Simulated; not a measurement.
# The band structure of 1T-HgBr₂ bilayer

1T-HgBr₂ bilayer, with a = 3.977 Å in the plane. The plot shows bands calculated with the PBE functional and spin–orbit coupling (a plane-wave cutoff of 420 eV and 12 × 12 × 1 k-points). Zero is the top of the valence band.

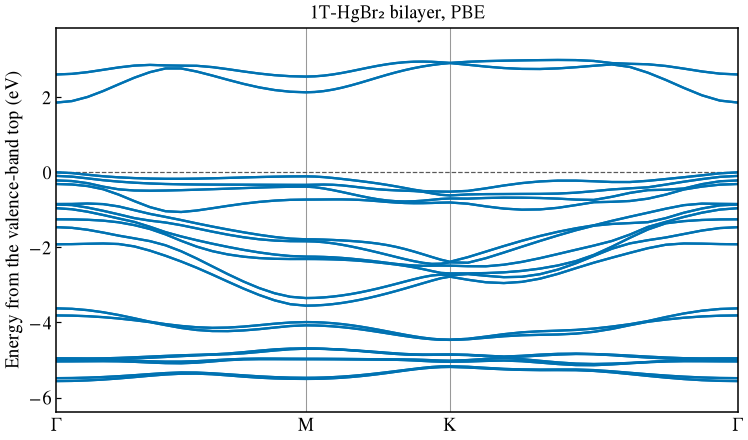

**Where on the path does the valence band peak?** At Γ.

**Where is the bottom of the conduction band?** At Γ.

**Is the gap on this path direct, and how large is it?** Direct, 1.86 eV.

Gaps from PBE tend to fall short of measured ones, often by a third or more.

Run time: 1.9 min on 4 threads of Arm Neoverse V2, shared host (SCF and bands, PBE, spin-orbit, HgBr2, 6 atoms, k-mesh 12×12×1, cutoff 420 eV).
